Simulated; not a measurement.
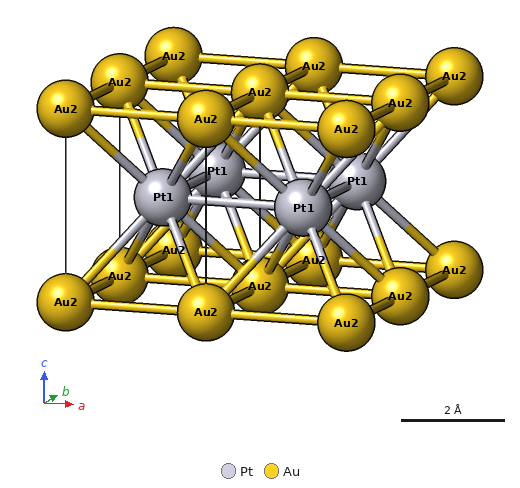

The structure (ball-and-stick view of the cell of the calculation, repeated 2 × 2 × 1, seen slightly off an axis; atoms are numbered from 1 in the order of the input). Near neighbours in the crystal (not all of them lie inside the picture): Pt has 8 Au at 2.84 Å and 4 Pt at 2.95 Å; Au has 4 Au at 2.95 Å and 8 Pt at 2.84 Å.

Single-point calculation of PtAu

- system: PtAu (P4/mmm, 2 atoms in the cell)
- method: DFT PBE, scalar-relativistic, plane waves, PAW, no spin polarisation

The structure was made by swapping elements on the sites of another compound; it need not be a known phase. It belongs to a series of runs on one base structure; here: CuAu (L1_0) type (P4/mmm, No. 123). Figures and captions count atoms from 1; the log counts them from 0 in places.

The input:
```yaml
crystal:
  lattice:
    - [2.9458749274, 0.0, 0.0]
    - [0.0, 2.9458749274, 0.0]
    - [0.0, 0.0, 3.8612003513]
  atoms:
    - { symbol: Pt, position: [0.5, 0.5, 0.5] }
    - { symbol: Au, position: [0.0, 0.0, 0.0] }
basis:
  ecutwfc: 420
kpoints:
  mp_grid: { grid: [6, 6, 6] }
hamiltonian:
  xc: pbe
scf:
  occupations: { method: gaussian, width: 0.1 }
  lower_state_search: "off"
output:
  forces: true
  stress: true
  eigenvalues: true
```

Run on 1 thread of AMD EPYC (Zen 3), 192 GiB of memory available, shared host.

Launched with:
```bash
dft run input.yaml --threads 1 --pin off --max-ram 2560MiB --backend cpu --events-out ev --progress --plain --runs-dir out
```

Log:
```
Engine: dft, x86_64-unknown-linux-gnu
Pseudopotentials: kind: paw
Pseudopotential: Pt, paw, valence charge 18, recommended cutoff 420 eV (normal), Pt.paw
Pseudopotential: Au, paw, valence charge 19, recommended cutoff 420 eV (normal), Au.paw
Functional definition: PBE
  parameter kappa = 0.804
  parameter beta = 0.06672455060314922
  exchange = pbe_x(kappa = kappa, mu = beta*pi^2/3)
  correlation = pbe_c(beta = beta)
Crystal: 2 atoms, lattice volume = 33.508 Å³
Basis set: ecut = 420 eV, 633 PW (Γ), exchange–correlation on 40×40×54 points (8 copies of the dense FFT grid, shifted against one another)
Bands: 23, of which v1, the nominal top of the filled ones, is band 19 counted from 1 (18 counted from 0)
Symmetry: 16 space group operations
Space group: P4/mmm (ITA 123), of the structure as read, at distance tolerance 3.2e-5 Å
k-points: 40 of 216
Non-local potential: Pt, projectors of the file, l = 0: 3, l = 1: 2, l = 2: 2, l = 3: 1
Non-local potential: Au, projectors of the file, l = 0: 3, l = 1: 2, l = 2: 2, l = 3: 1
PAW form: soft (Blöchl's): semilocal exchange-correlation on the pseudo side does not see the compensation charge
PAW one-centre angular grid: Pt, 590 points (default); XC on 64 Gauss nodes
PAW one-centre angular grid: Au, 590 points (default); XC on 64 Gauss nodes
Initial density: superposition of atomic densities (neutral atoms: chi_scale 0, normalization atom), corrected by the library's trained network
Initial wavefunctions: pseudopotential atomic-orbital guess
Functional: x = pbe(κ = 0.804, μ = 0.2195149727645171), c = pbe(β = 0.06672455060314922)
SCF iter   1: F=—  HF=-25672.158208 eV  |F-HF|=—  |Δ(HF+E_count)|=         —  Δρ=4.30e-3  dr2=1.74e-3  ethr=1.77e-3  ⟨swp⟩=4.9  Hψ=3476  notcnv=0
preconditioner: auto → Kerker (q_TF=auto, 2.774 Å⁻¹)  [metal: Δε(μ)=0.035 eV  Ē_g=10.481 eV  σ=0.100 eV  W_gap=0.19  n_scr=14 (ndim 8)  ℏωp=29.4 eV  f_vac=0.000  D(μ)=3.10/eV (n_scr^D=36)]
SCF iter   2: F=—  HF=-25672.159759 eV  |F-HF|=—  |Δ(HF+E_count)|=   1.55e-3  Δρ=2.14e-3  dr2=4.69e-4  ethr=4.69e-6  ⟨swp⟩=2.0  Hψ=1664  notcnv=0
SCF iter   3: F=—  HF=-25672.159908 eV  |F-HF|=—  |Δ(HF+E_count)|=   1.49e-4  Δρ=2.64e-4  dr2=1.65e-5  ethr=1.27e-6  ⟨swp⟩=2.1  Hψ=1300  notcnv=0
SCF iter   4: F=—  HF=-25672.159868 eV  |F-HF|=—  |Δ(HF+E_count)|=   4.06e-5  Δρ=6.41e-5  dr2=1.27e-6  ethr=4.47e-8  ⟨swp⟩=2.5  Hψ=1434  notcnv=0
SCF iter   5: F=—  HF=-25672.159868 eV  |F-HF|=—  |Δ(HF+E_count)|=   2.37e-9  Δρ=2.09e-5  dr2=1.66e-7  ethr=3.44e-9  ⟨swp⟩=2.1  Hψ=1391  notcnv=0
SCF iter   6: F=-25672.159868 eV  HF=-25672.159868 eV  |F-HF|=2.73e-10  |Δ(HF+E_count)|=   4.49e-9  Δρ=4.47e-6  dr2=4.89e-9  ethr=2.70e-10  ⟨swp⟩=5.1  Hψ=2971  notcnv=0
SCF 1 converged in 6 iterations: F = -25672.159868 eV  dr2 = 4.89e-9
  greatest PAW one-centre occupation: 1.000 electrons in one spin orbital (limit 2), on the Au atom at site 1 (counted from 0), in its partial waves of l = 0
SCF converged after 6 iterations
Free energy (F): -25672.159868 eV
Harris-Foulkes:  -25672.159868 eV  (|F-HF|=2.73e-10)
Internal energy: -25672.144555 eV  (E = F + TS)
E sigma→0 (E₀):  -25672.152211 eV
Entropy (-TS):   -0.015313 eV (-7.657 meV/atom)
Fermi energy:    20.346801 eV
--- Per-component energies (eV) ---
  E_band       = -373.627485
  E_kinetic    = 1241.040069
  E_local      = -3284.345296  (includes V_loc(G=0)·N_el)
  E_nonlocal   = 274.487696
  E_hartree    = 1310.792227
  E_xc         = -489.106429
  E_vxc        = -577.162808  (∫ρ·V_xc dr)
  E_paw        = -19160.381576  (= ΣΔE_a)
  E_vpaw       = -649.233901  (= ΣTr[D̂ρ^β])
  E_aug_tail   = 0.001643  (compensation charges beyond the density's cutoff)
  E_ewald      = -5564.632889
  E_smearing   = -0.015313  (= −TS)
  E_closure    = -0.000000  (closes the sum)
  Σ components = -25672.159868   (vs F -25672.159868, Δ=0.00e0)
--- Forces (eV/Å), atoms counted from 1 ---
  atom   1  Pt     0.00000000    -0.00000000    -0.00000000
  atom   2  Au     0.00000000     0.00000000     0.00000000
  max |Σ_I F_I| component: 8.22e-29 eV/Å
--- Stress (GPa, compression-positive) ---
       -1.649287      -0.000000      -0.000000
       -0.000000      -1.649287      -0.000000
       -0.000000      -0.000000       1.515223
  P = ⅓ Tr σ = -0.5945 GPa (-5.945 kbar)
--- Band table (eV; the first three rows and the last of 40) ---
  k-point 0: bands = ["-84.8142", "-77.2777", "-36.2732", "-36.2063", "-36.2063", "-31.4838", "-31.4727", "-31.4727", "11.1296", "14.0968", "14.3196", "16.3560", "16.3560", "17.3455", "17.6197", "18.8510", "20.1042", "20.3393", "20.3393", "23.1327", "28.8199", "30.3890", "30.3890"]
  k-point 1: bands = ["-84.8142", "-77.2777", "-36.2731", "-36.2061", "-36.2061", "-31.4861", "-31.4729", "-31.4729", "11.4960", "14.2374", "14.4509", "16.4864", "16.4864", "17.1343", "17.6821", "18.6381", "19.9542", "19.9542", "20.0151", "21.3497", "31.2110", "31.2129", "31.2129"]
  k-point 2: bands = ["-84.8142", "-77.2777", "-36.2728", "-36.2057", "-36.2057", "-31.4906", "-31.4734", "-31.4734", "12.5200", "14.4534", "14.7911", "16.6393", "16.8331", "16.8331", "17.8224", "17.8992", "19.1395", "19.1627", "19.1627", "19.8218", "33.3110", "33.3110", "35.5907"]
  k-point 39: bands = ["-84.8084", "-77.2687", "-36.2878", "-36.2878", "-36.2570", "-31.5889", "-31.5889", "-31.4695", "14.9138", "15.5668", "15.5668", "15.9588", "16.6715", "16.6715", "17.5056", "18.8410", "19.1621", "20.7859", "25.0382", "26.3090", "27.9025", "27.9025", "28.0598"]
```

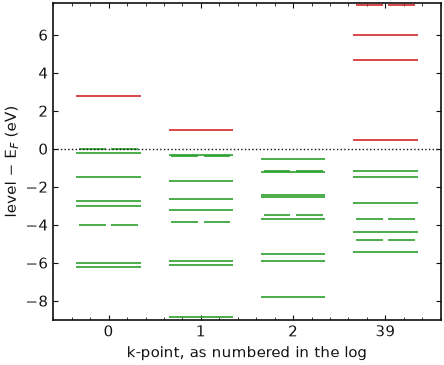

Kohn–Sham levels near the Fermi level (dotted) at the few k-points that the log prints; levels within 0.02 eV of each other stand side by side. The system is metallic on the full mesh.

Summary:

- outcome: converged
- space group (tolerance 0.01 Å): P4/mmm (123)
- electrons treated: 37
- free energy: −25672.1599 eV
- Fermi energy: 20.347 eV
- gap on the k-point mesh: none (metallic)
- pressure: −0.59 GPa
- largest force (length of the vector): under 0.001 eV/Å
- wall time: 2.6 s
- peak memory: 0.36 GiB

Remarks:

Spin–orbit coupling is left out, which matters for Au and Pt.
